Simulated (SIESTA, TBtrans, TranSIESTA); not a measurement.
# Transport through Si chain with one Au atom in line, part 4 of 4

Aim: the current through Si chain with one Au atom in line as the bias grows, with the potential solved under bias. The current runs along the third cell vector; the first and last atoms are layers of the leads.

SIESTA 5.4.2, TranSIESTA 5.4.2 and TBtrans 5.4.2; PBEsol, numerical atomic orbitals (DZP), PseudoDojo norm-conserving files converted to PSML; Green functions with half-infinite leads (the session's first sound run).

So far, transmission at the Fermi level: step 4 (transmission at zero bias, case first run) 1.28; step 6 (bias 0.1 V) 1.28; step 8 (bias 0.2 V) 1.28; step 10 (bias 0.4 V) 1.27; step 13 (bias 0.7 V) 1.23.

## 15. The I-V curve

This step: PBEsol, numerical atomic orbitals (DZP), PseudoDojo norm-conserving files converted to PSML; open system by non-equilibrium Green functions (SIESTA post-processed).

The currents of all voltages are gathered, beside the estimate that a fixed zero-bias T(E) would give.

The current through one cell, both spins by bias:

```csv
bias (V),self-consistent (μA),from the zero-bias transmission (μA)
0.000,0,0
0.100,9.92,9.93
0.200,19.8,19.9
0.400,39.1,39.6
0.700,66.1,68.7
```

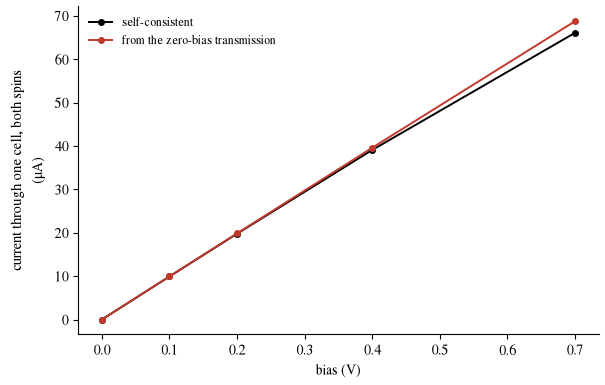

Current through one cell, both spins, plotted against bias.

## 16. The junction at zero bias: eta = 0.01

This step: PBEsol, numerical atomic orbitals (DZP), PseudoDojo norm-conserving files converted to PSML; open system by non-equilibrium Green functions (TranSIESTA 5.4.2).

Changed here: eta 0.01 eV. The broadening keeps the self-energies finite; too much of it smears T(E).

DEV.fdf reads:

```
SystemLabel DEV
NumberOfAtoms 13
NumberOfSpecies 2
%block ChemicalSpeciesLabel
  1 14 Si
  2 79 Au
%endblock ChemicalSpeciesLabel
LatticeConstant 1.0 Ang
%block LatticeVectors
  9.000000 0.000000 0.000000
  0.000000 9.000000 0.000000
  0.000000 0.000000 28.884800
%endblock LatticeVectors
AtomicCoordinatesFormat Ang
%block AtomicCoordinatesAndAtomicSpecies
  4.500000 4.500000 1.100000 1
  4.500000 4.500000 3.300000 1
  4.500000 4.500000 5.500000 1
  4.500000 4.500000 7.700000 1
  4.500000 4.500000 9.900000 1
  4.500000 4.500000 12.100000 1
  4.500000 4.500000 14.442400 2
  4.500000 4.500000 16.784800 1
  4.500000 4.500000 18.984800 1
  4.500000 4.500000 21.184800 1
  4.500000 4.500000 23.384800 1
  4.500000 4.500000 25.584800 1
  4.500000 4.500000 27.784800 1
%endblock AtomicCoordinatesAndAtomicSpecies
XC.Functional GGA
XC.Authors PBEsol
PAO.BasisSize DZP
PAO.EnergyShift 0.01 Ry
PAO.SplitNorm 0.15
Mesh.Cutoff 300 Ry
ElectronicTemperature 300 K
Spin non-polarized
MaxSCFIterations 200
SCF.MustConverge true
SCF.DM.Tolerance 0.002
SCF.H.Tolerance 0.03 eV
TS.SCF.DM.Tolerance 0.0001
TS.SCF.H.Tolerance 2.205e-04 Ry
SCF.Mixer.Method Pulay
SCF.Mixer.Weight 0.1
SCF.Mixer.History 10
WriteMullikenPop 1
%block kgrid.MonkhorstPack
  1 0 0 0.0
  0 1 0 0.0
  0 0 6 0.0
%endblock kgrid.MonkhorstPack
%block TS.Elecs
  Left
  Right
%endblock TS.Elecs
%block TS.Elec.Left
  HS ELEC.TSHS
  DM-init bulk
  chemical-potential Left
  semi-inf-direction -A3
  electrode-position 1
  bulk true
  Eta 0.01 eV
  Out-of-core true
  tbt.Out-of-core false
%endblock TS.Elec.Left
%block TS.Elec.Right
  HS ELEC.TSHS
  DM-init bulk
  chemical-potential Right
  semi-inf-direction +A3
  electrode-position end -1
  bulk true
  Eta 0.01 eV
  Out-of-core true
  tbt.Out-of-core false
%endblock TS.Elec.Right
%block TS.ChemPots
  Left
  Right
%endblock TS.ChemPots
%block TS.ChemPot.Left
  mu V/2
  contour.eq
    begin
      C-Left
      T-Left
    end
%endblock TS.ChemPot.Left
%block TS.Contour.C-Left
  part circle
  from -130.0 eV + V/2 to -10 kT + V/2
  points 40
  method g-legendre
%endblock TS.Contour.C-Left
%block TS.Contour.T-Left
  part tail
  from prev to inf
  points 10
  method g-fermi
%endblock TS.Contour.T-Left
%block TS.ChemPot.Right
  mu -V/2
  contour.eq
    begin
      C-Right
      T-Right
    end
%endblock TS.ChemPot.Right
%block TS.Contour.C-Right
  part circle
  from -130.0 eV - V/2 to -10 kT - V/2
  points 40
  method g-legendre
%endblock TS.Contour.C-Right
%block TS.Contour.T-Right
  part tail
  from prev to inf
  points 10
  method g-fermi
%endblock TS.Contour.T-Right
TS.Elecs.Neglect.Principal true
TS.Contours.Eq.Pole 2.5 eV
%block TS.Contours.nEq
  neq
%endblock TS.Contours.nEq
%block TS.Contour.nEq.neq
  part line
  from -|V|/2 - 5 kT to |V|/2 + 5 kT
  delta 0.02 eV
  method mid-rule
%endblock TS.Contour.nEq.neq
SaveElectrostaticPotential true
DM.UseSaveDM true
SolutionMethod transiesta
TS.Voltage 0 eV
TS.SCF.dQ.Converge false
TS.Contours.nEq.Eta 0.005 eV
```

Command:

```bash
> OMP_NUM_THREADS=1 mpirun -n 2 siesta DEV.fdf > main.v0.scf0.out
```

The log of the run:

```text
[...]
initatomlists: Number of atoms, orbitals, and projectors:     13   175   241
siesta: k-grid: Number of k-points = 4
ts: Voltage                                         =    0.0000 Volts
Attempting to read DM, EDM from TSDE file... Failed...
Attempting to read DM from file... Failed...
InitMesh: MESH = 96 x 96 x 320 = 2949120
[...]
iscf     Eharris(eV)        E_KS(eV)     FreeEng(eV)     dDmax    Ef(eV) dHmax(eV)
[...]
ts-scf:   11    -5803.770344    -5803.878649    -5803.878649  0.003594 -4.742309  0.080923
[...]
ts-q:    33.669    14.643     1.340    14.643     1.340 -0.870E-02
ts-scf:   14    -5803.981609    -5803.982118    -5803.982118  0.000008 -4.742309  0.000110
[...]
SCF Convergence by DM+H criterion
max |DM_out - DM_in|         :     0.0000076621
max |H_out - H_in|      (eV) :     0.0001095797
     Q(TS) - Q(dev)          :    -0.0086959501
SCF cycle converged after 14 iterations
Total charge                  [Q]  :     66.99130
Excess charge                [dQ]  : -8.69595E-03
siesta:         Total =   -5360.265216
siesta:         Fermi =      -4.742309
dhscf: Vacuum level (max, mean) =   -0.043489   -0.107235 eV
Job completed
```

Wall time 78 s (2 MPI ranks of Arm Neoverse N1, shared host); peak memory 0.79 GiB.

This step gave:

```
excess charge of the open region : -0.0087 e
```

The open region is not held to a fixed charge; it ends 0.0087 electron under neutrality, which is small.

## 17. T(E) at 0 V: eta = 0.01

This step: PBEsol, numerical atomic orbitals (DZP), PseudoDojo norm-conserving files converted to PSML; open system by non-equilibrium Green functions (TBtrans 5.4.2).

TBT.fdf reads:

```
TS.Voltage 0 eV
%block TBT.k
  1 0 0 0.0
  0 1 0 0.0
  0 0 1 0.0
%endblock TBT.k
%block TBT.Contour.line
  from -2.0125 eV to 2.0125 eV
  delta 0.025 eV
  method mid-rule
%endblock TBT.Contour.line
TBT.T.Bulk true
TBT.DOS.Gf true
TBT.T.Eig 3
TBT.Elecs.Eta 0.01 eV
TBT.DOS.A true
TBT.Current.Orb true
%include DEV.fdf
```

Command:

```bash
> OMP_NUM_THREADS=1 mpirun -n 2 tbtrans TBT.fdf > main.v0.tbt0.out
```

The log of the run:

```text
[set-up: chosen lines alone; mixer, timer, moment and ruler lines and repeats of a warning are left out throughout]
                           *  WELCOME TO TBtrans  *
reinit: Reading from file TBT.fdf
reinit: System Label: DEV
tbt: Number of transport k-points = 1
tbt: Electronic temperature (reference)             =  300.0000 K
tbt: No applied bias
tbt:           >> Electrodes <<
tbt: >> Left
tbt:   Chemical shift                               =    0.000000 eV
tbt:   Electronic temperature                       =  300.000000 K
[...]
tbt:   Chemical shift                               =    0.000000 eV
tbt:   Electronic temperature                       =  300.000000 K
tbt:   Electrode self-energy imaginary Eta          =  0.1000E-01 eV
ts:              >> TBtrans contour <<
 Left principal cell is perfect!
 Right principal cell is perfect!
Region (5): [A]-device
  [ 5 -- 9 ]
  [ 1 -- 4 ]
  [ 5 -- 7 ]
  [ 10 -- 13 ]
  [ 7 -- 9 ]
Region (2): [TRI] device region
tbt: [memory] sum of electrode and sparse: 721.723 kB
tbt: Estimated file size of DEV.TBT.nc: 2.794 MB
[...]
Currents (ensure entire Fermi function window):
Left -> Right, V [V] / I [A]:  0.00000     V /  0.00000     A
Left -> Right, V [V] / P [W]:  0.00000     V /  0.00000     W
```

Wall time 2.4 s (2 MPI ranks); peak memory 0.2 GiB.

Numbers from this step:

| Item | Value |
| --- | --- |
| transmission at the Fermi level | 1.272 |
| open channels of the lead | 2.905 |
| conductance | 1.271 G₀ |
| thermopower | -2.920 μV/K |

One spin; set to 0 where a lead has no channel. Table of transmission by energy, zero at the Fermi level:

```csv
energy (eV),transmission
-2.0000,0
-1.7500,0
-1.5000,0
-1.2500,0.0507
-1.0000,0.272
-0.7500,0.605
-0.5000,0.904
-0.2500,1.12
0.0000,1.27
0.2500,1.38
0.5000,1.46
0.7500,1.53
1.0000,1.59
1.2500,1.65
1.5000,1.71
1.7500,1.77
2.0000,1.83
```

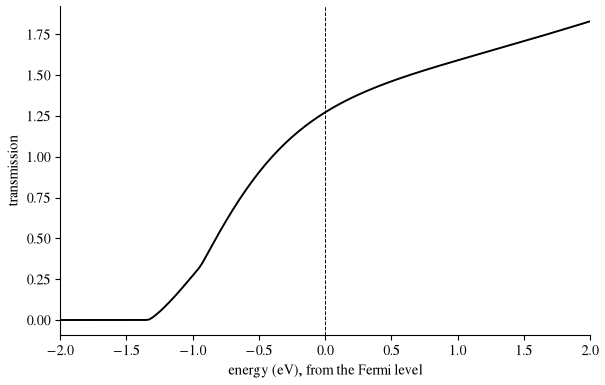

Transmission, plotted against energy.

The conductance is 1.27 G0, 0.85 % under that of the case first run. The largest eigenchannels at the Fermi level pass 0.46, 0.41 and 0.41.

## 18. The I-V curve

This step: PBEsol, numerical atomic orbitals (DZP), PseudoDojo norm-conserving files converted to PSML; open system by non-equilibrium Green functions (SIESTA post-processed).

The run finished with changed settings (eta = 0.01); it serves as a test.

## 19. Summary of results

```json
{
 "conductance, first run": "1.28 G₀",
 "conductance, eta 0.01 eV, no harm here": "1.27 G₀",
 "current at 0.7 V, first run": "66.1 μA"
}
```

What this shows: The junction conducts 1.28 G0 at zero bias and carries 66.1 μA at 0.7 V. In the case first run the junction passes 43 % of what the lead's channels allow. At 0.7 V the self-consistent current is 0.96 times what the zero-bias transmission gives. The geometry stands as built, unrelaxed. The leads are evenly spaced chains of single atoms, an idealisation: real ones can dimerise or buckle, and some carry moments. Spin-orbit coupling is left out. Of the session's 20 records, 5 are not shown: repeated electrode runs and relaxations, cycles of the same form as earlier ones, some side tests of settings, or summaries that rest on unsound runs.

[Logs are printed without paths, hosts, clocks, repeated set-up lines and the standing remarks that a program may print on its own settings, such as how far it seeks lower states.]

[Hosts, paths, dates, database ids (printed as entryN), source tags and the programs' standing remarks are cut or masked in the printed files.]

[The hand estimate by Mott's formula is printed only where it lies within 25 % of the full integral.]
